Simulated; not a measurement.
**Geometry relaxation of SiNH4S2F**

The run: geometry relaxation of SiNH4S2F. Method and program: RKS PBE0/def2-SVP.

It belongs to a series of runs on one base structure; here: end point A relaxed. Figures and captions count atoms from 1; the log counts them from 0 in places.

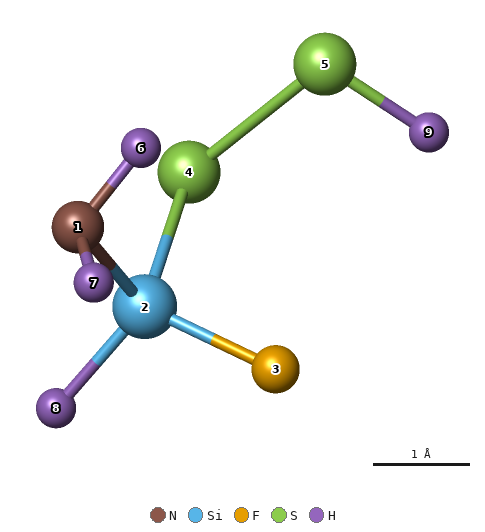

The structure as given in the input (ball-and-stick view, seen at a tilt; atoms are numbered from 1 in the order of the input). Bond lengths as drawn: F–Si 1.60 Å, H–N 1.00 to 1.06 Å, H–S 1.31 Å, H–Si 1.46 Å, N–Si 1.75 Å, S–S 2.01 Å and S–Si 2.07 Å.

Input file
```yaml
crystal:
  periodic: [false, false, false]
  atoms:
    - { symbol: "N", position_ang: [1.0285, -1.0982, 0.654] }
    - { symbol: Si, position_ang: [-0.0719, -0.6888, -0.6382] }
    - { symbol: F, position_ang: [0.6306, 0.4747, -1.4753] }
    - { symbol: S, position_ang: [-1.8131, 0.0714, 0.1908] }
    - { symbol: S, position_ang: [-1.189, 1.7591, 1.0904] }
    - { symbol: H, position_ang: [0.9505, -0.2471, 1.2802] }
    - { symbol: H, position_ang: [1.9494, -1.0628, 0.2682] }
    - { symbol: H, position_ang: [-0.2228, -1.8688, -1.4825] }
    - { symbol: H, position_ang: [-1.1736, 2.6141, 0.0952] }
basis:
  gaussian: { orbitals: def2-SVP }
hamiltonian:
  xc: pbe0
relax:
  f_tol: 0.015
  max_steps: 40
```

Run on 2 threads of Arm Neoverse N1, 24 GiB of memory available, shared host.

Launched with:
```bash
dft run input.yaml --threads 2 --pin off --max-ram 3072MiB --backend cpu --events-out ev --progress --plain --runs-dir out
```

Log
```
The last accepted step is kept in [file] (removed where the run ends without a failure and the disk answers)
Engine: dft, aarch64-unknown-linux-gnu
Functional definition: PBE0
  parameter a = 0.25
  parameter kappa = 0.804
  parameter beta = 0.06672455060314922
  exchange = (1 - a)*pbe_x(kappa = kappa, mu = beta*pi^2/3) + a*exact_x
  correlation = pbe_c(beta = beta)
1030 factors; integrals over basis functions are off by at most 4.7e-4 eV
mean field evaluation 1: about -33789.8203 eV, gradient 5.4e1 eV
mean field evaluation 2: about -33782.7839 eV, gradient 7.6e1 eV
mean field evaluation 4: about -33795.3111 eV, gradient 3.6e0 eV
mean field evaluation 8: about -33795.3524 eV, gradient 6.2e-2 eV
mean field -33795.35239286 eV, -1241.9562931249 hartree, gradient 5.2e-5 eV, S^2 0.000000; 0 other end points of the search recorded, 0 dependent functions left out
the calculation of the forces begins
reference -33795.35241672 eV, -1241.9562940019 hartree; 33, 33 occupied and 69, 69 virtual orbitals, 1030 factors
relax step   1: F+E_penalty+E_count = -33795.35239286 eV  Δ(F+E_penalty+E_count) = +0.000e0 eV  max|allowed force component| = 2.102e0 eV/Å  Δτ_max = 0.0000 Å  (26 SCF iters, accepted)
these checks for a lower state are left out or cut short: starts, cluster_reference, orbital_swaps, neighbouring_geometries, increment
1030 factors; integrals over basis functions are off by at most 5.5e-4 eV
mean field evaluation 16: about -33795.3432 eV, gradient 1.0e1 eV
mean field -33795.67895797 eV, -1241.9682941715 hartree, gradient 2.7e-5 eV, S^2 0.000000; 0 other end points of the search recorded, 0 dependent functions left out
[... from here on the field's lines of each further geometry are left out, up to the last ...]
relax step   2: F+E_penalty+E_count = -33795.67895797 eV  Δ(F+E_penalty+E_count) = -3.266e-1 eV  max|allowed force component| = 1.150e0 eV/Å  Δτ_max = 0.1923 Å  (28 SCF iters, accepted)
relax step   3: F+E_penalty+E_count = -33795.73049564 eV  Δ(F+E_penalty+E_count) = -5.154e-2 eV  max|allowed force component| = 5.789e-1 eV/Å  Δτ_max = 0.1570 Å  (29 SCF iters, accepted)
relax step   4: F+E_penalty+E_count = -33795.76234405 eV  Δ(F+E_penalty+E_count) = -3.185e-2 eV  max|allowed force component| = 5.814e-1 eV/Å  Δτ_max = 0.0451 Å  (29 SCF iters, accepted)
relax step   5: F+E_penalty+E_count = -33795.80488237 eV  Δ(F+E_penalty+E_count) = -4.254e-2 eV  max|allowed force component| = 1.777e-1 eV/Å  Δτ_max = 0.1155 Å  (28 SCF iters, accepted)
relax step   6: F+E_penalty+E_count = -33795.80743476 eV  Δ(F+E_penalty+E_count) = -2.552e-3 eV  max|allowed force component| = 1.125e-1 eV/Å  Δτ_max = 0.0490 Å  (29 SCF iters, accepted)
relax step   7: F+E_penalty+E_count = -33795.80644127 eV  Δ(F+E_penalty+E_count) = +9.935e-4 eV  max|allowed force component| = 4.464e-1 eV/Å  Δτ_max = 0.0893 Å  (29 SCF iters, rejected (line search))
relax step   8: F+E_penalty+E_count = -33795.80964358 eV  Δ(F+E_penalty+E_count) = -2.209e-3 eV  max|allowed force component| = 5.924e-2 eV/Å  Δτ_max = 0.0447 Å  (29 SCF iters, accepted)
relax step   9: F+E_penalty+E_count = -33795.80902851 eV  Δ(F+E_penalty+E_count) = +6.151e-4 eV  max|allowed force component| = 2.999e-1 eV/Å  Δτ_max = 0.0976 Å  (28 SCF iters, rejected (line search))
relax step  10: F+E_penalty+E_count = -33795.81112522 eV  Δ(F+E_penalty+E_count) = -1.482e-3 eV  max|allowed force component| = 2.823e-2 eV/Å  Δτ_max = 0.0486 Å  (29 SCF iters, accepted)
relax step  11: F+E_penalty+E_count = -33795.81122208 eV  Δ(F+E_penalty+E_count) = -9.686e-5 eV  max|allowed force component| = 1.422e-1 eV/Å  Δτ_max = 0.0488 Å  (29 SCF iters, accepted)
relax step  12: F+E_penalty+E_count = -33795.81138291 eV  Δ(F+E_penalty+E_count) = -1.608e-4 eV  max|allowed force component| = 7.683e-2 eV/Å  Δτ_max = 0.0102 Å  (25 SCF iters, accepted)
the calculation of the forces begins
reference -33795.81174705 eV, -1241.9731740801 hartree; 33, 33 occupied and 69, 69 virtual orbitals, 1030 factors
relax step  13: F+E_penalty+E_count = -33795.81172368 eV  Δ(F+E_penalty+E_count) = -3.408e-4 eV  max|allowed force component| = 8.363e-3 eV/Å  Δτ_max = 0.0093 Å  (25 SCF iters, accepted)
```

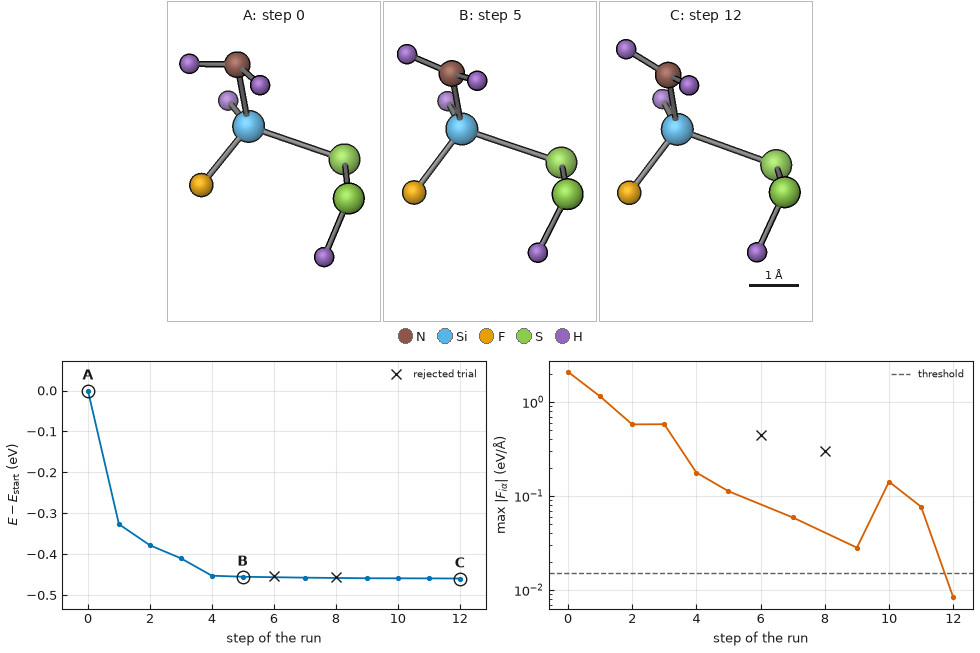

Frames of the relaxation (ball-and-stick view, seen at an oblique angle) above the curves, on which the letters mark them (the first geometry is step 0 here and step 1 in the log).

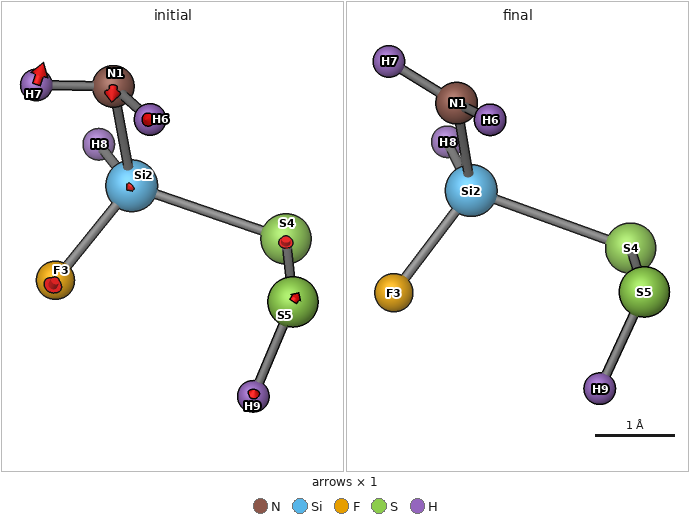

Before (left) and after (right) the relaxation, at one scale (ball-and-stick view, seen at an oblique angle). The red arrows give the displacements, at true length. The largest moves after the best rigid fit, 0.31 Å, are those of F3 and H7. Largest moves by element: H 0.31 Å, F 0.31 Å, N 0.24 Å, S 0.20 Å, Si 0.10 Å. Distances before and after: S4–S5 2.012 → 2.098 Å, Si2–S4 2.073 → 2.150 Å, N1–H6 1.060 → 1.015 Å, N1–Si2 1.746 → 1.702 Å. Among the angles that change: Si2–N1–H6 101.7° → 118.9°, Si2–N1–H7 106.7° → 120.6°, S4–Si2–H8 116.2° → 107.9°. After 12 geometry steps the energy has fallen by 0.459 eV. The largest force component goes from 2.1 to 0.0084 eV/Å. The line search rejected the trial steps at points 6, 8 (counted from 0) and went back. (Atoms are counted from 1 in the order of the input.)

```
1030 factors; integrals over basis functions are off by at most 5.4e-4 eV
mean field -33795.81172368 eV, -1241.9731732213 hartree, gradient 1.3e-5 eV, S^2 0.000000; 1 other end points of the search recorded, 0 dependent functions left out
the calculation of the forces begins
reference -33795.81174705 eV, -1241.9731740801 hartree; 33, 33 occupied and 69, 69 virtual orbitals, 1030 factors
Total energy: -33795.81174705 eV, -1241.9731740801 hartree
Atom 0 at     1.050693    -0.858242     0.613709 Å, force     0.003296     0.001044    -0.002275 eV/Å
Atom 1 at    -0.020021    -0.629976    -0.689426 Å, force    -0.002245     0.008363    -0.001068 eV/Å
Atom 2 at     0.526998     0.457289    -1.774186 Å, force    -0.002414    -0.003037     0.002853 eV/Å
Atom 3 at    -1.919982     0.077953     0.025422 Å, force     0.003565    -0.000015    -0.000537 eV/Å
Atom 4 at    -1.216660     1.663644     1.205150 Å, force     0.000519    -0.000357     0.000252 eV/Å
Atom 5 at     1.084718    -0.158596     1.348517 Å, force    -0.003560     0.002451     0.002580 eV/Å
Atom 6 at     1.952885    -1.298017     0.469105 Å, force    -0.000551    -0.003322    -0.000555 eV/Å
Atom 7 at    -0.254561    -1.888777    -1.435609 Å, force     0.001049    -0.003346    -0.001029 eV/Å
Atom 8 at    -1.115470     2.588323     0.220117 Å, force     0.000341    -0.001782    -0.000221 eV/Å
Dipole moment:     0.380149     0.004009     0.128483 e Å
```

Trajectory as extended XYZ (Å, eV, eV/Å), 13 frames, from step=1 to step=13
```
9
Properties=species:S:1:pos:R:3:forces:R:3 step=1 energy=-33795.35239
N     1.0285   -1.0982    0.6540   -1.4955   1.6241   0.7132
Si   -0.0719   -0.6888   -0.6382    1.5788  -1.0854   1.0276
F     0.6306    0.4747   -1.4753    0.3380   0.9455  -1.0306
S    -1.8131    0.0714    0.1908   -2.1016  -0.7876  -0.4474
S    -1.1890    1.7591    1.0904    0.6701   0.3144   1.8509
H     0.9505   -0.2471    1.2802    0.3692  -1.2799  -0.4368
H     1.9494   -1.0628    0.2682    1.1658  -0.1498  -0.1494
H    -0.2228   -1.8688   -1.4825   -0.4757  -0.2364  -0.3947
H    -1.1736    2.6141    0.0952   -0.0492   0.6551  -1.1329
9
Properties=species:S:1:pos:R:3:forces:R:3 step=2 energy=-33795.67896
N     1.0673   -1.0574    0.6756   -0.5722   1.1505  -0.0317
Si   -0.0423   -0.6209   -0.5991   -0.1867  -0.9336   0.4591
F     0.6115    0.5417   -1.5080    0.0699   0.4292  -0.3548
S    -1.9621    0.0388    0.1312    0.3368  -0.2506  -0.0879
S    -1.1927    1.7165    1.1067   -0.0334   0.2056   0.1615
H     1.0545   -0.2778    1.3629    0.0750  -0.6785  -0.2331
H     2.0173   -1.0853    0.3073    0.1265  -0.1663   0.0682
H    -0.3629   -1.7717   -1.4841    0.1227   0.0457   0.0068
H    -1.1019    2.4697   -0.0096    0.0614   0.1979   0.0120
9
Properties=species:S:1:pos:R:3:forces:R:3 step=3 energy=-33795.73050
N     1.0516   -1.0221    0.6740   -0.1108   0.5290  -0.5749
Si   -0.0357   -0.6826   -0.6437   -0.0132  -0.1253   0.5789
F     0.5586    0.5019   -1.5825    0.0798   0.0675  -0.2166
S    -1.9288    0.0171    0.1202    0.2425   0.2862   0.0236
S    -1.1865    1.7256    1.1308   -0.0572  -0.1070  -0.1118
H     1.0034   -0.2655    1.3670   -0.0187  -0.2912  -0.0549
H     2.0239   -1.0614    0.3518   -0.1487  -0.1535   0.1741
H    -0.3238   -1.8524   -1.5183    0.1016   0.0742   0.1206
H    -1.0741    2.5930    0.0835   -0.0753  -0.2799   0.0609
9
Properties=species:S:1:pos:R:3:forces:R:3 step=4 energy=-33795.76234
N     1.0414   -1.0007    0.6653    0.0292   0.3380  -0.5814
Si   -0.0368   -0.6656   -0.6513    0.1216  -0.0536   0.4231
F     0.5703    0.4914   -1.6248   -0.0115  -0.0019  -0.0746
S    -1.9192    0.0393    0.1195    0.1131   0.1283   0.0317
S    -1.1884    1.7266    1.1607   -0.0396  -0.0527  -0.2874
H     1.0046   -0.2616    1.3695   -0.0231  -0.1316   0.0604
H     2.0172   -1.0865    0.3638   -0.2006  -0.1153   0.1648
H    -0.3117   -1.8487   -1.5053    0.0276   0.0322   0.0713
H    -1.0889    2.5595    0.0853   -0.0166  -0.1435   0.1922
9
Properties=species:S:1:pos:R:3:forces:R:3 step=5 energy=-33795.80488
N     1.0572   -0.8983    0.6144   -0.1020   0.0084  -0.1392
Si   -0.0303   -0.6297   -0.6756    0.1028  -0.0090   0.1777
F     0.5212    0.4872   -1.7279   -0.0319  -0.0097   0.0055
S    -1.9142    0.0435    0.1002   -0.0289   0.0473  -0.0403
S    -1.2203    1.7078    1.1741    0.0265  -0.0312   0.0435
H     1.0011   -0.2827    1.4188    0.0023   0.0425   0.0278
H     2.0161   -1.1620    0.4182    0.0527  -0.0281   0.0109
H    -0.2921   -1.8544   -1.4615    0.0029  -0.0435  -0.0595
H    -1.0501    2.5423    0.1222   -0.0245   0.0234  -0.0264
9
Properties=species:S:1:pos:R:3:forces:R:3 step=6 energy=-33795.80744
N     1.0566   -0.8958    0.6141   -0.1125   0.0044  -0.0898
Si   -0.0259   -0.6330   -0.6784    0.0660  -0.0146   0.0821
F     0.5315    0.4732   -1.7385   -0.0228  -0.0041  -0.0003
S    -1.9098    0.0559    0.0846   -0.0198   0.0263  -0.0150
S    -1.2029    1.7005    1.1793   -0.0089  -0.0761   0.1006
H     1.0085   -0.2639    1.4059    0.0092   0.0468   0.0458
H     2.0101   -1.1828    0.4288    0.0762  -0.0378  -0.0059
H    -0.2913   -1.8623   -1.4590    0.0085  -0.0265  -0.0315
H    -1.0882    2.5618    0.1460    0.0041   0.0817  -0.0858
9
Properties=species:S:1:pos:R:3:forces:R:3 step=7 energy=-33795.80644 accepted=F
N     1.0618   -0.8617    0.6000    0.4464  -0.1848   0.0744
Si   -0.0147   -0.6323   -0.6929   -0.0086   0.0294  -0.1419
F     0.5350    0.4424   -1.7916   -0.0245  -0.0391   0.0630
S    -1.9000    0.0788    0.0512   -0.0205   0.0200   0.0134
S    -1.1978    1.6883    1.2003   -0.0226  -0.0342   0.0085
H     1.0285   -0.2285    1.3932    0.0104   0.0071  -0.0425
H     1.9976   -1.2533    0.4643   -0.4088   0.1704   0.0266
H    -0.2792   -1.8829   -1.4455    0.0105   0.0108   0.0145
H    -1.1425    2.6028    0.2039    0.0178   0.0204  -0.0160
9
Properties=species:S:1:pos:R:3:forces:R:3 step=8 energy=-33795.80964
N     1.0516   -0.8806    0.6148   -0.0592  -0.0107  -0.0515
Si   -0.0252   -0.6358   -0.6839    0.0433  -0.0043   0.0326
F     0.5319    0.4589   -1.7557   -0.0131   0.0061  -0.0048
S    -1.9132    0.0655    0.0615   -0.0045   0.0157   0.0012
S    -1.1977    1.6825    1.1919   -0.0213  -0.0379   0.0382
H     1.0225   -0.2251    1.3888   -0.0003   0.0324   0.0239
H     1.9951   -1.2086    0.4433    0.0398  -0.0296  -0.0083
H    -0.2817   -1.8743   -1.4555    0.0081  -0.0147   0.0019
H    -1.0948    2.5712    0.1775    0.0073   0.0430  -0.0332
9
Properties=species:S:1:pos:R:3:forces:R:3 step=9 energy=-33795.80903 accepted=F
N     1.0499   -0.8556    0.6106    0.2999  -0.0226   0.1203
Si   -0.0162   -0.6389   -0.6961   -0.0257   0.0052  -0.0864
F     0.5441    0.4249   -1.7975   -0.0067   0.0051   0.0125
S    -1.9120    0.0905    0.0122    0.0166   0.0353   0.0326
S    -1.2188    1.6631    1.2217   -0.0056   0.0036  -0.1121
H     1.0689   -0.1502    1.3466    0.0150  -0.1378  -0.1328
H     1.9648   -1.2875    0.4703   -0.2929   0.1513   0.0553
H    -0.2630   -1.9022   -1.4362   -0.0015   0.0313   0.0467
H    -1.1291    2.6094    0.2512    0.0009  -0.0713   0.0640
9
Properties=species:S:1:pos:R:3:forces:R:3 step=10 energy=-33795.81113
N     1.0515   -0.8702    0.6131    0.0246  -0.0117   0.0082
Si   -0.0217   -0.6344   -0.6866   -0.0243   0.0282   0.0099
F     0.5242    0.4602   -1.7638    0.0090  -0.0004  -0.0123
S    -1.9159    0.0723    0.0441    0.0011  -0.0026   0.0029
S    -1.2081    1.6755    1.1978   -0.0061  -0.0095   0.0021
H     1.0505   -0.1961    1.3724   -0.0032   0.0104  -0.0040
H     1.9775   -1.2526    0.4543   -0.0072  -0.0086   0.0010
H    -0.2659   -1.8832   -1.4455    0.0039  -0.0099  -0.0054
H    -1.1035    2.5821    0.1968    0.0021   0.0040  -0.0023
9
Properties=species:S:1:pos:R:3:forces:R:3 step=11 energy=-33795.81122
N     1.0498   -0.8579    0.6131    0.1422  -0.0035   0.0549
Si   -0.0198   -0.6274   -0.6894   -0.0398  -0.0373  -0.0280
F     0.5295    0.4547   -1.7776   -0.0074   0.0152   0.0080
S    -1.9213    0.0772    0.0280    0.0342   0.0007  -0.0080
S    -1.2136    1.6624    1.2061   -0.0057   0.0246  -0.0229
H     1.0779   -0.1608    1.3530    0.0050  -0.0535  -0.0542
H     1.9575   -1.2935    0.4672   -0.1323   0.0656   0.0227
H    -0.2575   -1.8862   -1.4354    0.0032   0.0012   0.0013
H    -1.1139    2.5851    0.2177    0.0007  -0.0131   0.0262
9
Properties=species:S:1:pos:R:3:forces:R:3 step=12 energy=-33795.81138
N     1.0501   -0.8605    0.6129    0.0768  -0.0116   0.0093
Si   -0.0201   -0.6335   -0.6909    0.0114   0.0202   0.0133
F     0.5256    0.4539   -1.7757    0.0045   0.0028  -0.0053
S    -1.9165    0.0779    0.0299   -0.0210   0.0073  -0.0053
S    -1.2210    1.6693    1.2072    0.0150  -0.0135  -0.0115
H     1.0767   -0.1625    1.3510   -0.0005  -0.0263  -0.0259
H     1.9582   -1.2918    0.4672   -0.0702   0.0344   0.0148
H    -0.2526   -1.8916   -1.4397   -0.0103   0.0029   0.0097
H    -1.1118    2.5924    0.2209   -0.0057  -0.0163   0.0009
9
Properties=species:S:1:pos:R:3:forces:R:3 step=13 energy=-33795.81172
N     1.0507   -0.8582    0.6137    0.0033   0.0010  -0.0023
Si   -0.0200   -0.6300   -0.6894   -0.0022   0.0084  -0.0011
F     0.5270    0.4573   -1.7742   -0.0024  -0.0030   0.0029
S    -1.9200    0.0780    0.0254    0.0036   0.0000  -0.0005
S    -1.2167    1.6636    1.2051    0.0005  -0.0004   0.0003
H     1.0847   -0.1586    1.3485   -0.0036   0.0025   0.0026
H     1.9529   -1.2980    0.4691   -0.0006  -0.0033  -0.0006
H    -0.2546   -1.8888   -1.4356    0.0010  -0.0033  -0.0010
H    -1.1155    2.5883    0.2201    0.0003  -0.0018  -0.0002
```

Results in brief

| quantity | value |
| --- | --- |
| outcome | converged |
| total energy | −33795.8117 eV |
| mean-field energy | −33795.8117 eV |
| largest force (length of the vector) at the end | 0.009 eV/Å |
| wall time | 67 s (CPU time 2.2 min) |
| peak memory | 0.22 GiB |
